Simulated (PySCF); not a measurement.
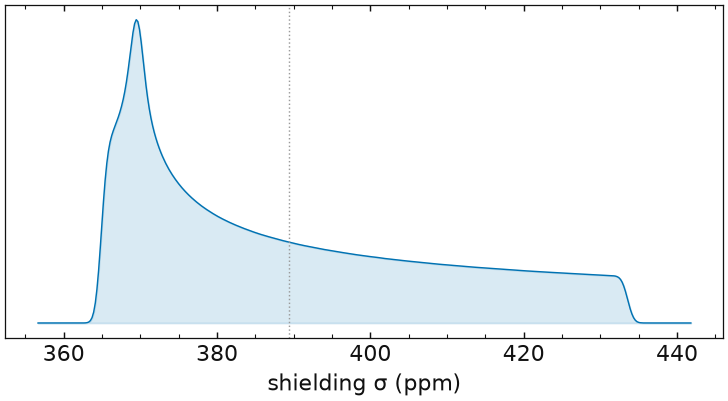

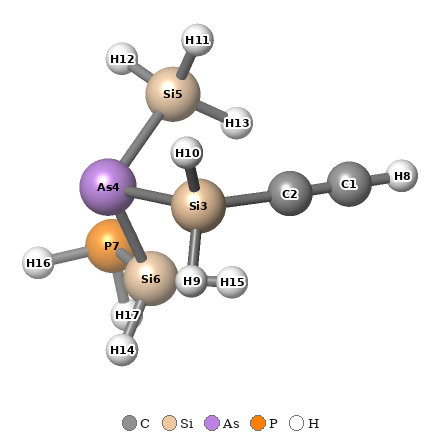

Static powder pattern (²⁹Si) from GIAO shielding tensors of C₂H₁₀AsPSi₃, SMILES C#C[SiH2][As]([SiH3])[SiH2]P, PBE0/pcSseg-1 (IEF-PCM benzene), PySCF 2.14.0, at a PBE0-D3(BJ)/def2-SVP geometry (no frequency check); absolute shielding, one fixed geometry of the isolated molecule without any motion, no dipolar terms. The dotted line is the isotropic value; skew is 3(σiso − σ22)/span.

**The pattern belongs to Si6. Give the principal values, span and skew.**

Si6: σ11, σ22, σ33 = 365, 370, 434 ppm, isotropic 389, span 69 ppm, skew 0.86.

Caveats: relativity, spin-orbit coupling included, is left out, which matters for As nuclei and their neighbours; one conformer of a flexible molecule.

Cost: the PBE0/pcSseg-1 NMR shielding run behind this (17 atoms in its input) took 50 s of wall time on one thread (processor not recorded).
